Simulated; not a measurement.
# Neighbours in CdO, shell by shell

CdO (space group P6₃/mmc, No. 194); a = 3.799 Å and c = 4.676 Å. This is the relaxed structure, by LDA.

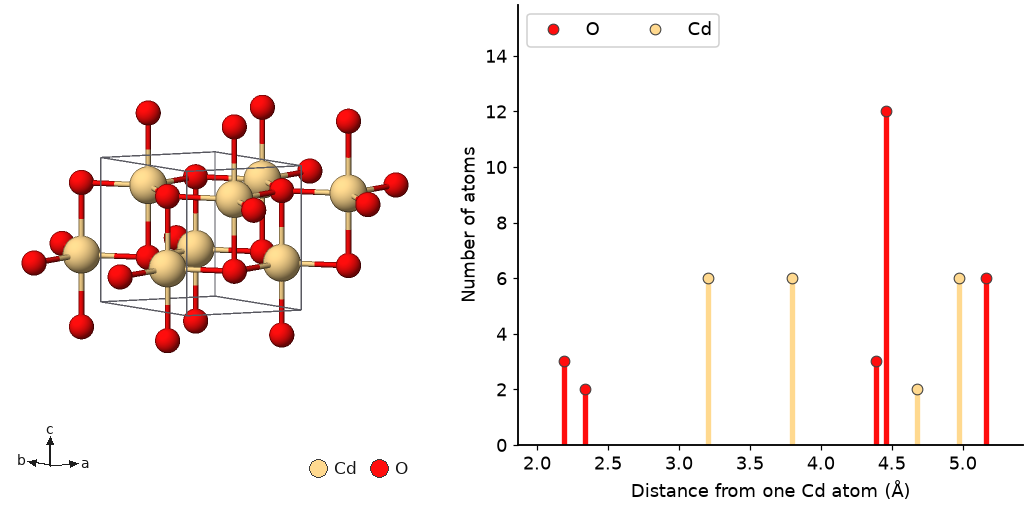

Counting outward from one Cd, the atoms come in shells: 3 O at 2.19 Å, 2 O at 2.34 Å, 6 Cd at 3.21 Å and 6 Cd at 3.80 Å. These are the distances at which a pair distribution function of the crystal peaks. The nearest other Cd atoms lie 3.21 Å away, 1.46 times as far as the first shell.

| distance (Å) | element | atoms |
| --- | --- | --- |
| 2.193 | O | 3 |
| 2.338 | O | 2 |
| 3.206 | Cd | 6 |
| 3.799 | Cd | 6 |
| 4.387 | O | 3 |
| 4.461 | O | 12 |
| 4.676 | Cd | 2 |
| 4.971 | Cd | 6 |
| 5.165 | O | 6 |

This arrangement was built for the calculation; it isn't taken from a measured crystal.

The run (cell relaxation, LDA, CdO, 4 atoms, k-mesh 15×15×8, cutoff 420 eV) took 31 s on 4 threads of Arm Neoverse V1, shared host.
